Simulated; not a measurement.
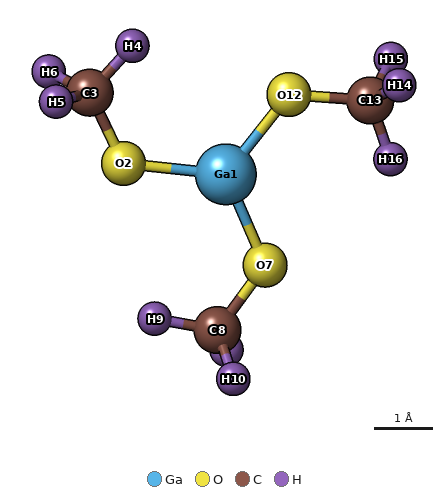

Figure 1. The structure as given in the input (ball-and-stick view, seen at a tilt; atoms are numbered from 1 in the order of the input). Sticks mark near contacts. Bond lengths as drawn: C–H 1.11 Å, C–O 1.42 Å and Ga–O 1.79 Å.

**Run report: C₃H₉GaO₃, single-point calculation**

C₃H₉GaO₃ (Ga(OMe)3), multiplicity 2, set up with UKS wB97X/def2-mTZVP.

The geometry comes from this level: PBE-D4/def2-SVP.

The input
```yaml
crystal:
  periodic: [false, false, false]
  atoms:
    - {symbol: Ga, position_ang: [0.000220, -0.000562, 0.000679]}
    - {symbol: O, position_ang: [1.419762, 0.417174, -1.008071]}
    - {symbol: C, position_ang: [2.599402, -0.370514, -1.009542]}
    - {symbol: H, position_ang: [2.554027, -1.251450, -0.330488]}
    - {symbol: H, position_ang: [3.471134, 0.249859, -0.700428]}
    - {symbol: H, position_ang: [2.804853, -0.746565, -2.037546]}
    - {symbol: O, position_ang: [-1.462800, 1.031444, -0.042441]}
    - {symbol: C, position_ang: [-1.540680, 2.190819, -0.856009]}
    - {symbol: H, position_ang: [-0.625803, 2.378556, -1.461793]}
    - {symbol: H, position_ang: [-1.716901, 3.089880, -0.222686]}
    - {symbol: H, position_ang: [-2.399822, 2.104106, -1.559318]}
    - {symbol: O, position_ang: [0.044336, -1.447409, 1.055205]}
    - {symbol: C, position_ang: [-1.058842, -1.820273, 1.865247]}
    - {symbol: H, position_ang: [-0.740503, -1.887186, 2.930262]}
    - {symbol: H, position_ang: [-1.432142, -2.825648, 1.564376]}
    - {symbol: H, position_ang: [-1.916241, -1.112242, 1.812573]}
basis:
  gaussian: {orbitals: def2-mTZVP}
magnetization: {spin_polarized: true, initial_magnetization: 1}
hamiltonian: {xc: {name: wB97X}}
accuracy: high
scf: {lower_state_search: full}
```

Command:
```bash
dft run in.yaml --threads 4 --pin off --events-out ev --progress --plain --max-ram 8704MiB
```

What the program printed
```
Error: a molecule whose nuclei and cores have a total charge of 82 cannot have a net charge of 0 together with 1 unpaired electrons
```

What the run reported

| quantity | value |
| --- | --- |
| outcome | refused by the program |
| hardware | 4 threads of Arm Neoverse V2, 23 GiB of memory available, shared host |

What went wrong

The input was spoiled on purpose: the charge and multiplicity don't fit the number of electrons. The program refused the input: “a molecule whose nuclei and cores have a total charge of 82 cannot have a net charge of 0 together with 1 unpaired electrons”

Run time: the run behind this (16 atoms in its input) lasted 0.05 s of wall time on 4 threads of Arm Neoverse V2. The machine was shared with other jobs. The program was a development build.
